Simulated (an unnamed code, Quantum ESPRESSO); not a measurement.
# puckered GeSe, 1 layer: the energy at a withheld member of a series

How the rows were computed: Quantum ESPRESSO 7.5, PBE, GBRV ultrasoft. Cell and atoms are first relaxed; each strained cell is then held, the other axis too, and the atoms relax in it. A periodic run with 15 Å of vacuum in the starting cell gives the vacuum levels, and bands follow along a path. The series steps strain along the first axis. Energies count from the lowest.

| strain along the first axis | energy (eV) |
| --- | --- |
| -4 % | 0.0202 |
| -3 % | 0.0110 |
| -2 % | 0.0048 |
| -1 % | 0.0013 |
| 0 % | 0.0000 |
| 1 % | 0.0007 |
| 2 % | 0.0031 |
| 3 % | 0.0069 |

To predict: What is the energy at 4 %?

**Fit.** The rows at 2 % and 3 % give a slope of (0.0069 − (0.0031))/(3 − (2)) = 0.0038, so a straight line gives 0.0107 eV. A parabola through these and the row at 1 % gives 0.0121 eV.

**The withheld run.** 0.0120 eV. The line misses by −0.0013 and the parabola by +0.0001 eV. The parabola does better.

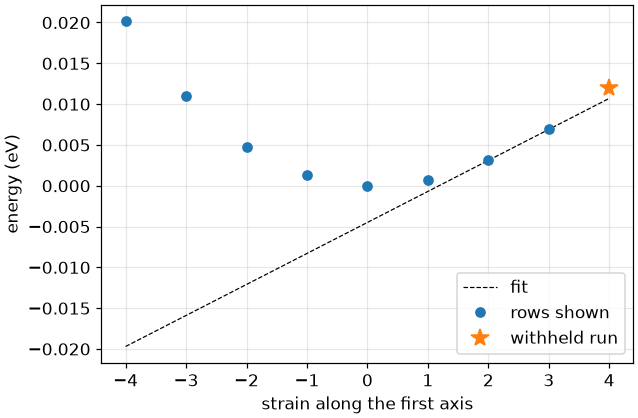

The rows shown, the fit and the withheld run.

Caveats: Semilocal gaps are too small; the 1×1 cell can't ripple over many cells under compression as a free sheet would. No spin-orbit coupling.

Measured cost of this study's runs, whether or not they are used above (PBE, GeSe, 4 atoms), all on 4 MPI ranks of Arm Neoverse V2, shared host:

| program | run | k-mesh | cutoff | runs | wall time |
| --- | --- | --- | --- | --- | --- |
| Quantum ESPRESSO's pw.x | relaxation of atoms | 8×8×1 | 50 Ry | 9 | 48 s to 8.7 min each |
| Quantum ESPRESSO's pw.x | SCF | 8×8×1 | 40 Ry | 9 | 24 to 31 s each |
| Quantum ESPRESSO's pp.x | post-processing | – | – | 9 | 0.94 to 1 s each |
| Quantum ESPRESSO's pw.x | bands at fixed density | – | 40 Ry | 9 | 40 to 56 s each |

Each time is that of one step. Some steps read the files of earlier runs, which need not all be listed here.
